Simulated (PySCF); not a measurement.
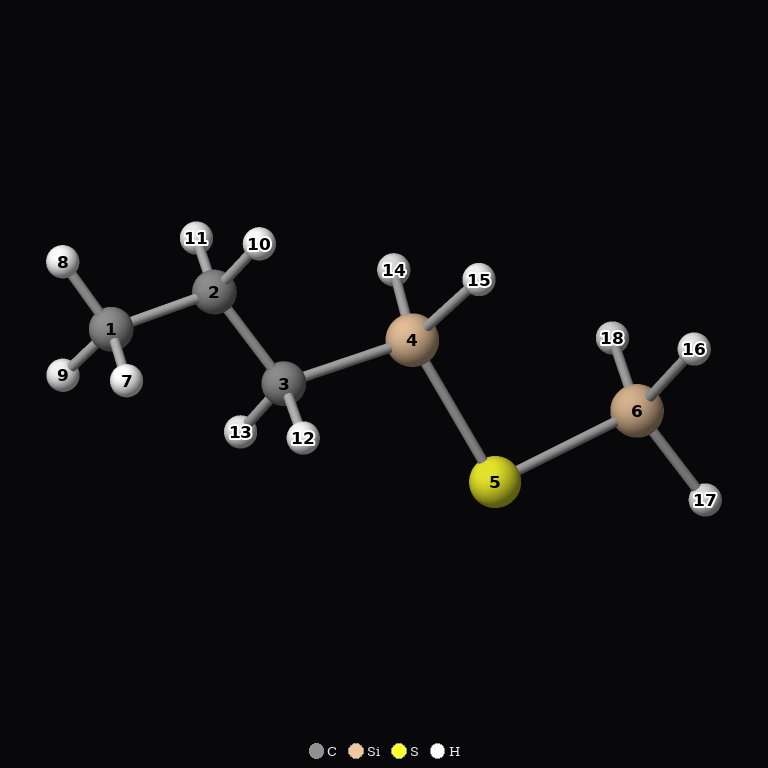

The atoms are numbered. The computed structure is the end point of a PBE0-D3(BJ)/def2-SVP optimisation. No frequency run is at hand to confirm it as a minimum.

Question: Describe the coordination of atom 6.

Answer: Si6 has 4 neighbours (S5 at 2.15, H16 at 1.49, H17 at 1.49, H18 at 1.49 Å); the arrangement is tetrahedral.

Question: How are the neighbours of atom 1 arranged?

Answer: C1 has 4 neighbours (C2 at 1.52, H7 at 1.10, H8 at 1.10, H9 at 1.10 Å); the arrangement is tetrahedral.

Question: Describe the coordination of atom 3.

Answer: C3 has 4 neighbours (C2 at 1.53, Si4 at 1.88, H12 at 1.10, H13 at 1.10 Å); the arrangement is tetrahedral.

Question: How are the neighbours of atom 5 arranged?

Answer: S5 has 2 neighbours (Si4 at 2.16, Si6 at 2.15 Å); the arrangement is bent.

Question: What is the dihedral angle C3–Si4–S5–Si6?

Answer: 179° in size, that is anti.

The PBE0-D3(BJ)/def2-SVP geometry optimisation behind this (18 atoms in its input) took 52 s on one thread (processor not recorded).
